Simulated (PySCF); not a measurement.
# CuF: what the fields show

```yaml
atoms:
  - { symbol: Cu, position_ang: [0.0000, 0.0000, -0.4056] }
  - { symbol: F, position_ang: [0.0000, 0.0000, 1.3434] }
```

These are results of PBE0/x2c-TZVPPall, spin-free X2C-1e, Gaussian nucleus, at a bond length of 1.749 Å (PySCF), not measurements.

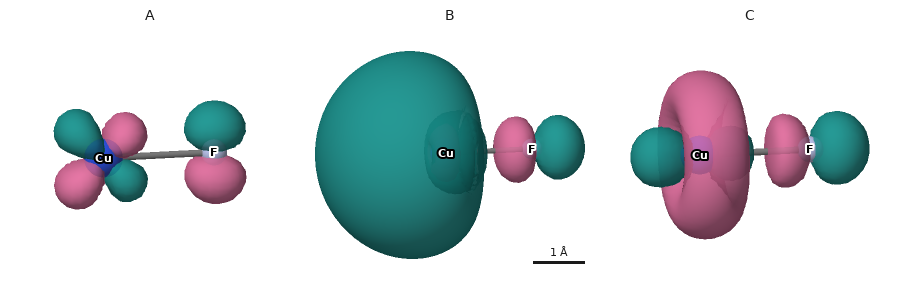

Figure 1. Three frontier orbitals, each drawn at the value that holds 80 % of its norm (teal and pink are the two phases), in no order; of a degenerate pair one member is drawn.

Question: Name the orbitals and rank them from lowest to highest energy.

Answer: Orbital A: π, occupied, −7.81 eV; shared between the atoms (Cu 65 %, F 35 %).
Orbital C: σ, occupied, −7.46 eV; mainly on Cu (85 %).
Orbital B: σ, empty, −3.06 eV; mainly on Cu (95 %).

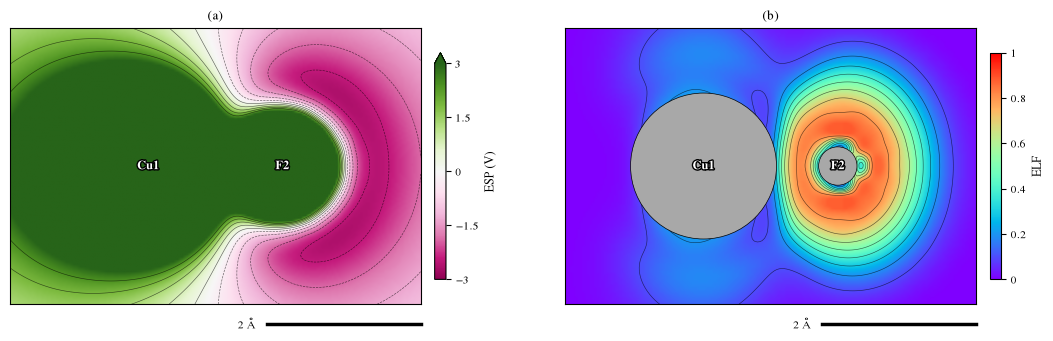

Figure 2. (a) electrostatic potential; (b) ELF on a plane that holds the molecular axis. Grey discs cover the atomic cores in the ELF map.

Question: What do the fields say about this system?

Answer:
- The plane passes through Cu and F nuclei.
- Cu–F (1.75 Å): the ELF peaks at about 0.80 in the valence shell of F, 0.5 Å from its nucleus, and is about 0.15 at the midpoint.
- Outside the dense part of the molecule the potential is most negative (−2.6 V) near F2.

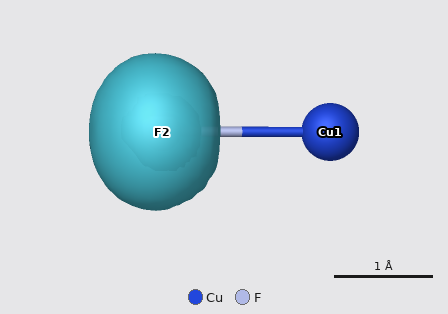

Figure 3. Isosurface of the ELF at 0.75 (cyan), seen from one side. Only the valence region is drawn (cores and ρ < 0.01 e/Å³ removed).

Question: Describe the localisation domains.

Answer: The surface consists of one region wrapped around F (its valence shell).
